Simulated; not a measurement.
## Geometry relaxation, with input and output: SiH$_{3}$O

System: SiH$_{3}$O, multiplicity 2.
Method: wB97X-V/def2-SVP, UKS.

Figures and captions count atoms from 1; the log counts them from 0 in places.

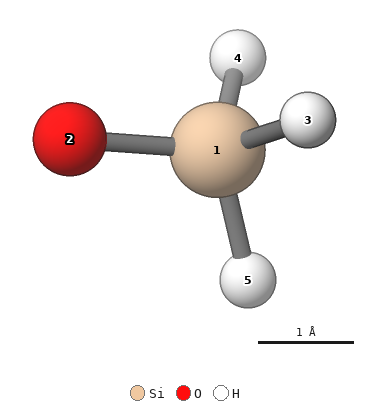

Figure 1. The input geometry (ball-and-stick view, seen at a tilt; atoms are numbered from 1 in the order of the input).

### Input
```yaml
crystal:
  periodic: [false, false, false]
  atoms:
    - {symbol: Si, position_ang: [0.016600, 1.144600, 0.460800]}
    - {symbol: O, position_ang: [0.203700, -0.441600, 0.114500]}
    - {symbol: H, position_ang: [0.496200, 2.009500, -0.655300]}
    - {symbol: H, position_ang: [0.803700, 1.457800, 1.681900]}
    - {symbol: H, position_ang: [-1.413400, 1.486100, 0.709900]}
basis:
  gaussian: {orbitals: def2-SVP}
magnetization: {spin_polarized: true, initial_magnetization: 1}
hamiltonian: {xc: {name: wB97X-V}}
relax: {}
```

Machine: 1 thread of Arm Neoverse V2, 112 GiB of memory available, shared host.

Launched with:
```bash
dft run in.yaml --threads 1 --pin off --max-ram 3480MiB --events-out events.jsonl --progress --plain --runs-dir runs
```

### The program's output
```
The last accepted step is kept in runs//last_step.txt (removed where the run ends without a failure and the disk answers)
Functional definition: wB97X-V
  name "wB97X-V"
  parameter omega = 0.3/bohr
  parameter cx = 0.167
  parameter cx1 = 0.603
  parameter cx2 = 1.194
  parameter css0 = 0.556
  parameter css1 = -0.257
  parameter cos0 = 1.219
  parameter cos1 = -1.850
  parameter b = 6.0
  parameter c = 0.01
  exchange = spin_sum(e_x_unif_sr(omega)*poly(b97_u_x, 1 - cx, cx1, cx2)) + cx*exact_x_sr(omega) + exact_x_lr(omega)
  correlation = spin_sum(e_c_pw_same_spin*poly(b97_u_same, css0, css1))
      + integral(e_c_pw_opposite_spin*poly(b97_u_opposite, cos0, cos1)) + vv10(b, c)
476 factors; integrals over basis functions are off by at most 4.6e-4 eV
180 factors; integrals over basis functions are off by at most 6.7e-7 eV
mean field evaluation 1: about -9959.7845 eV, gradient 3.2e1 eV
mean field evaluation 2: about -9955.1152 eV, gradient 5.0e1 eV
mean field evaluation 4: about -9965.3098 eV, gradient 1.7e0 eV
mean field evaluation 8: about -9965.4148 eV, gradient 6.6e-2 eV
mean field evaluation 16: about -9965.4296 eV, gradient 6.3e-2 eV
mean field evaluation 32: about -9965.4501 eV, gradient 8.1e-6 eV
mean field -9965.45005394 eV, -366.2235346577 hartree, gradient 9.3e-8 eV, S^2 0.753777; 2 other end points of the search recorded, 0 dependent functions left out
the calculation of the forces begins
reference -9965.45005268 eV, -366.2235346115 hartree; 13, 12 occupied and 34, 35 virtual orbitals, 476 factors
relax step   1: F+E_penalty+E_count = -9965.45005394 eV  Δ(F+E_penalty+E_count) = +0.000e0 eV  max|allowed force component| = 1.921e0 eV/Å  Δτ_max = 0.0000 Å  (191 SCF iters, accepted)
these checks for a lower state are left out or cut short: starts, cluster_reference, orbital_swaps, neighbouring_geometries, increment
476 factors; integrals over basis functions are off by at most 4.7e-4 eV
180 factors; integrals over basis functions are off by at most 6.9e-7 eV
mean field -9965.50340630 eV, -366.2254953206 hartree, gradient 4.2e-6 eV, S^2 0.753732; 0 other end points of the search recorded, 0 dependent functions left out
the calculation of the forces begins
reference -9965.50340504 eV, -366.2254952742 hartree; 13, 12 occupied and 34, 35 virtual orbitals, 476 factors
relax step   2: F+E_penalty+E_count = -9965.50340630 eV  Δ(F+E_penalty+E_count) = -5.335e-2 eV  max|allowed force component| = 9.353e-1 eV/Å  Δτ_max = 0.0386 Å  (51 SCF iters, accepted)
these checks for a lower state are left out or cut short: starts, cluster_reference, orbital_swaps, neighbouring_geometries, increment
476 factors; integrals over basis functions are off by at most 4.8e-4 eV
180 factors; integrals over basis functions are off by at most 7.1e-7 eV
mean field evaluation 64: about -9965.5188 eV, gradient 2.6e-2 eV
mean field -9965.51883156 eV, -366.2260621884 hartree, gradient 4.0e-7 eV, S^2 0.753532; 0 other end points of the search recorded, 0 dependent functions left out
the calculation of the forces begins
reference -9965.51883030 eV, -366.2260621422 hartree; 13, 12 occupied and 34, 35 virtual orbitals, 476 factors
relax step   3: F+E_penalty+E_count = -9965.51883156 eV  Δ(F+E_penalty+E_count) = -1.543e-2 eV  max|allowed force component| = 6.403e-2 eV/Å  Δτ_max = 0.0384 Å  (86 SCF iters, accepted)
these checks for a lower state are left out or cut short: starts, cluster_reference, orbital_swaps, neighbouring_geometries, increment
476 factors; integrals over basis functions are off by at most 4.8e-4 eV
180 factors; integrals over basis functions are off by at most 7.1e-7 eV
mean field -9965.51983103 eV, -366.2260989186 hartree, gradient 4.5e-6 eV, S^2 0.753515; 0 other end points of the search recorded, 0 dependent functions left out
the calculation of the forces begins
reference -9965.51982978 eV, -366.2260988724 hartree; 13, 12 occupied and 34, 35 virtual orbitals, 476 factors
relax step   4: F+E_penalty+E_count = -9965.51983103 eV  Δ(F+E_penalty+E_count) = -9.995e-4 eV  max|allowed force component| = 4.191e-2 eV/Å  Δτ_max = 0.0124 Å  (46 SCF iters, accepted)
these checks for a lower state are left out or cut short: starts, cluster_reference, orbital_swaps, neighbouring_geometries, increment
476 factors; integrals over basis functions are off by at most 4.8e-4 eV
180 factors; integrals over basis functions are off by at most 7.2e-7 eV
mean field -9965.51989388 eV, -366.2261012281 hartree, gradient 2.3e-6 eV, S^2 0.753494; 0 other end points of the search recorded, 0 dependent functions left out
the calculation of the forces begins
reference -9965.51989262 eV, -366.2261011820 hartree; 13, 12 occupied and 34, 35 virtual orbitals, 476 factors
relax step   5: F+E_penalty+E_count = -9965.51989388 eV  Δ(F+E_penalty+E_count) = -6.285e-5 eV  max|allowed force component| = 7.101e-3 eV/Å  Δτ_max = 0.0026 Å  (49 SCF iters, accepted)
476 factors; integrals over basis functions are off by at most 4.8e-4 eV
180 factors; integrals over basis functions are off by at most 7.2e-7 eV
mean field evaluation 96: about -9956.8921 eV, gradient 4.6e1 eV
mean field evaluation 128: about -9965.5089 eV, gradient 1.3e0 eV
```

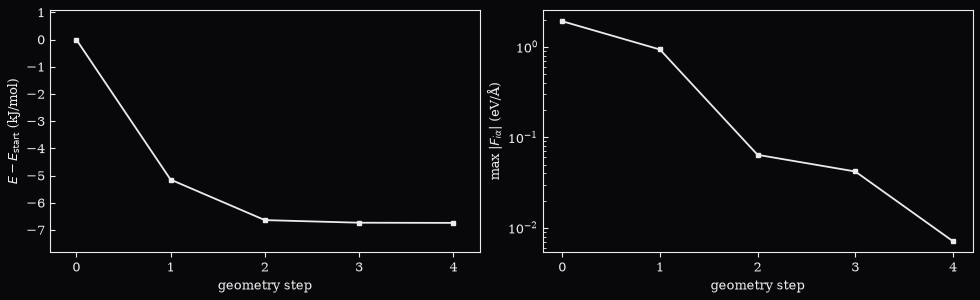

Figure 2. Progress of the relaxation, step by step (the first geometry is step 0 here and step 1 in the log).

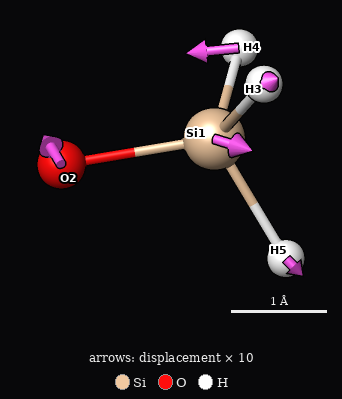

Figure 3. The starting structure with the displacements as pink arrows, magnified 10 times (ball-and-stick view, seen at a tilt). The two geometries are laid on each other by the best rigid fit. The energy falls by 6.74 kJ/mol in 4 geometry steps. The largest force component goes from 1.9 to 0.0071 eV/Å. H4 moves most after the best rigid fit: 0.059 Å. Largest moves by element: H 0.059 Å, O 0.057 Å, Si 0.050 Å. Among the contacts that change: Si1–O2 1.634 → 1.687 Å. Among the angles that change: O2–Si1–H4 108.5° → 101.6°, H3–Si1–H5 107.5° → 110.0°. (Atoms are counted from 1 in the order of the input.)

```
mean field -9965.51989388 eV, -366.2261012281 hartree, gradient 2.3e-6 eV, S^2 0.753494; 3 other end points of the search recorded, 0 dependent functions left out
the calculation of the forces begins
reference -9965.51989262 eV, -366.2261011820 hartree; 13, 12 occupied and 34, 35 virtual orbitals, 476 factors
Total energy: -9965.51989262 eV, -366.2261011820 hartree
Atom 0 at    -0.006537     1.185101     0.443968 Å, force    -0.001056     0.005721     0.000724 eV/Å
Atom 1 at     0.238584    -0.458671     0.156709 Å, force     0.001249    -0.007101    -0.000989 eV/Å
Atom 2 at     0.499077     2.029774    -0.673932 Å, force     0.000450     0.000814    -0.000542 eV/Å
Atom 3 at     0.813684     1.401300     1.674182 Å, force     0.000246     0.000106     0.000389 eV/Å
Atom 4 at    -1.438008     1.498896     0.710873 Å, force    -0.000889     0.000459     0.000419 eV/Å
Dipole moment:    -0.054603     0.333947     0.051640 e Å
```

### Trajectory as extended XYZ (Å, eV, eV/Å), 5 frames, from step=1 to step=5
```
5
Properties=species:S:1:pos:R:3:forces:R:3 step=1 energy=-9965.45005
Si    0.0166    1.1446    0.4608   -0.5562   1.9208  -0.0436
O     0.2037   -0.4416    0.1145    0.3394  -1.6230  -0.1470
H     0.4962    2.0095   -0.6553    0.0888  -0.0163  -0.0179
H     0.8037    1.4578    1.6819    0.1627  -0.2317   0.1388
H    -1.4134    1.4861    0.7099   -0.0348  -0.0498   0.0698
5
Properties=species:S:1:pos:R:3:forces:R:3 step=2 energy=-9965.50341
Si   -0.0044    1.1703    0.4412   -0.1850   0.9353   0.0996
O     0.2244   -0.4435    0.1428    0.1655  -0.8387  -0.0900
H     0.5174    2.0207   -0.6697   -0.0718  -0.0152   0.0207
H     0.8052    1.4236    1.6708    0.0488  -0.0978   0.0307
H    -1.4358    1.4853    0.7266    0.0424   0.0164  -0.0610
5
Properties=species:S:1:pos:R:3:forces:R:3 step=3 energy=-9965.51883
Si   -0.0076    1.1852    0.4425    0.0239   0.0510   0.0534
O     0.2452   -0.4575    0.1665   -0.0145  -0.0293  -0.0316
H     0.4901    2.0347   -0.6767    0.0260  -0.0236   0.0181
H     0.8189    1.3882    1.6765   -0.0534   0.0278  -0.0640
H    -1.4399    1.5057    0.7030    0.0179  -0.0258   0.0241
5
Properties=species:S:1:pos:R:3:forces:R:3 step=4 energy=-9965.51983
Si   -0.0071    1.1842    0.4428    0.0053   0.0419   0.0236
O     0.2401   -0.4587    0.1588   -0.0007  -0.0273  -0.0116
H     0.4980    2.0312   -0.6739    0.0021  -0.0078  -0.0010
H     0.8139    1.3992    1.6737   -0.0079   0.0012  -0.0107
H    -1.4382    1.5005    0.7103    0.0013  -0.0080  -0.0004
5
Properties=species:S:1:pos:R:3:forces:R:3 step=5 energy=-9965.51989
Si   -0.0065    1.1851    0.4440   -0.0011   0.0057   0.0007
O     0.2386   -0.4587    0.1567    0.0012  -0.0071  -0.0010
H     0.4991    2.0298   -0.6739    0.0004   0.0008  -0.0005
H     0.8137    1.4013    1.6742    0.0002   0.0001   0.0004
H    -1.4380    1.4989    0.7109   -0.0009   0.0005   0.0004
```

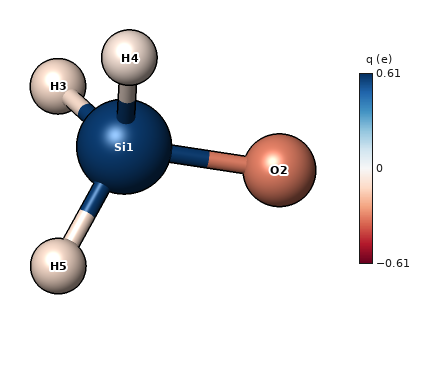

Figure 4. Mulliken charges, as the colour of each atom (ball-and-stick view, seen at a tilt; atoms are numbered from 1 in the order of the input). By element: Si +0.58, O −0.31 and H −0.10 to −0.07 e.

### Key numbers

| quantity | value |
| --- | --- |
| outcome | converged |
| total energy | −366.226101 hartree |
| basis functions | 47 |
| largest force | 0.007 eV/Å |
| ⟨S²⟩ | 0.753 |
| SCF solution under orbital rotations | stable |
| dipole moment | 1.64 D |
| wall time | 53 s |
| peak memory | 0.17 GiB |
